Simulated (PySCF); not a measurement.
LaN$_{2}$H$_{6}$ (charge +3): single-point calculation

System: LaN$_{2}$H$_{6}$, charge +3.
Method: RKS PBE0, La lcecp-1-SVP with ECP46, N def2-SVP, H def2-SVP; non-relativistic Hamiltonian with a scalar-relativistic core potential; density fitting (PySCF 2.14.0).

It belongs to a series of runs on one base structure; here: guess = smeared.

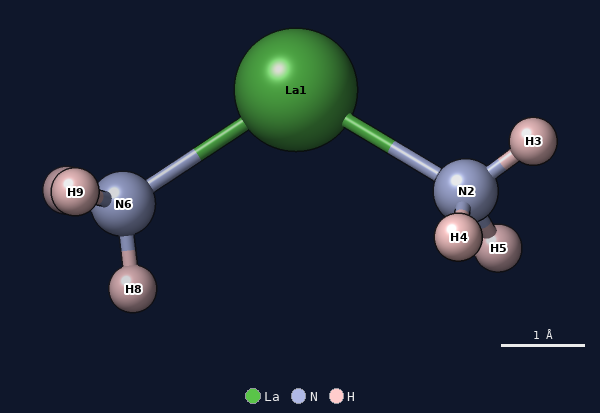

**Figure 1.** The input geometry (ball-and-stick view, seen at a tilt; atoms are numbered from 1 in the order of the input). Sticks mark near contacts. Bond lengths as drawn: H–N 1.04 Å and La–N 2.52 Å.

Input file:
```python
mol = gto.M(atom='''
La     1.16570     0.21538    -0.00013
N     -0.19427    -0.03093     2.10578
H      0.26877     0.32031     2.96782
H     -1.10909     0.46043     2.12469
H     -0.45320    -1.00193     2.37069
N     -0.19362    -0.03766    -2.10532
H      0.29546    -0.51882    -2.88645
H     -1.07917    -0.57473    -2.02708
H     -0.50520     0.84867    -2.55000''',
    basis={'La': 'lcecp-1-SVP', 'N': 'def2-SVP', 'H': 'def2-SVP'},
    ecp={'La': 'lcecp-1-SVP'},
    charge=3, spin=0)
mf = dft.RKS(mol, xc='PBE0')
mf.grids.atom_grid = (50, 194)  # f atoms: at least (60, 302), unpruned
mf = mf.density_fit()  # La AutoAux, N def2-universal-JKFIT, H def2-universal-JKFIT
mf.conv_tol = 1e-08; mf.max_cycle = 55
mf.kernel(dm0)
```

The script is an equivalent of the set-up of the self-consistent field. The run itself was carried out by a driver, which started from the orbitals of the step before it where there was one and computed the further properties.

Hardware: 2 threads of Arm Neoverse V1, 24 GiB of memory available, shared host.

Run as:
```bash
OMP_NUM_THREADS=2 python <driver script>
```

The program's output:
```
init E= -143.356189431134
  HOMO = -0.923363101348981  LUMO = -0.645495569372028  gap/eV = 7.56116
cycle= 1 E= -143.371176045999  delta_E= -0.015  |g|= 0.0195  |ddm|= 0.0361
  HOMO = -0.919436778183998  LUMO = -0.649482697725651  gap/eV = 7.34582
cycle= 2 E= -143.371103070405  delta_E= 7.3e-05  |g|= 0.0288  |ddm|= 0.0546
  HOMO = -0.922384405364523  LUMO = -0.648207445621401  gap/eV = 7.46074
cycle= 3 E= -143.371299411823  delta_E= -0.000196  |g|= 0.00142  |ddm|= 0.0239
  HOMO = -0.92230352827082  LUMO = -0.647511481240381  gap/eV = 7.47747
cycle= 4 E= -143.371300246081  delta_E= -8.34e-07  |g|= 0.000221  |ddm|= 0.00331
  HOMO = -0.922335245012164  LUMO = -0.647513621926704  gap/eV = 7.47828
cycle= 5 E= -143.371300256277  delta_E= -1.02e-08  |g|= 3.25e-05  |ddm|= 0.000198
  HOMO = -0.92233843633994  LUMO = -0.647510135871572  gap/eV = 7.47846
cycle= 6 E= -143.3713002566  delta_E= -3.23e-10  |g|= 5.6e-06  |ddm|= 4.02e-05
  HOMO = -0.922338106277969  LUMO = -0.647508766803295  gap/eV = 7.47849
```

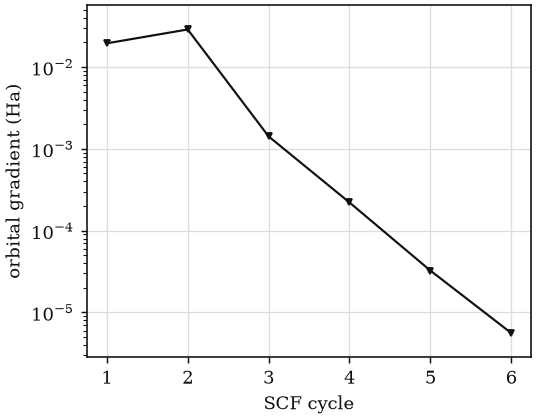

**Figure 2.** Convergence of the self-consistent field: orbital gradient against the SCF cycle. The residual falls almost steadily, with no more than small rises.

```
Extra cycle  E= -143.371300256607  delta_E= -6.79e-12  |g|= 3.68e-06  |ddm|= 1.14e-05
converged SCF energy = -143.371300256607
```

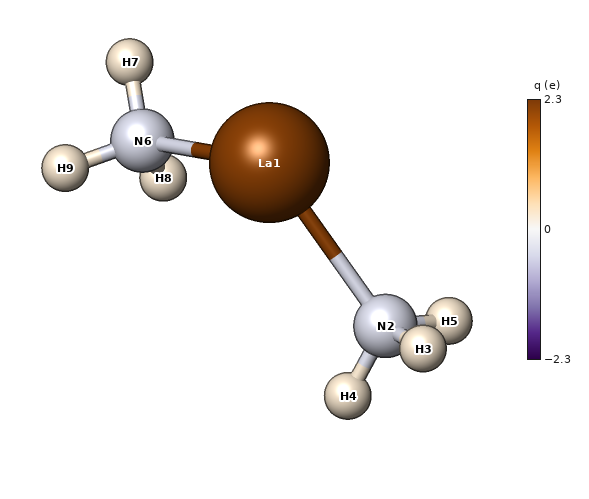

**Figure 3.** Mulliken charges, as the colour of each atom (ball-and-stick view, seen at a tilt; atoms are numbered from 1 in the order of the input). By element: La +2.20, N −0.40 and H +0.26 to +0.27 e.

Key numbers:

```json
{"quantity": "outcome", "value": "converged"}
{"quantity": "total energy", "value": "−143.371300 hartree"}
{"quantity": "HOMO", "value": "−25.10 eV"}
{"quantity": "LUMO", "value": "−17.62 eV"}
{"quantity": "largest force (length of the vector)", "value": "0.010 eV/Å"}
{"quantity": "wall time", "value": "3.4 s (CPU time 6.9 s)"}
{"quantity": "peak memory", "value": "2.1 GiB"}
```

Remarks:

Settings chosen away from the usual ones: guess = smeared.
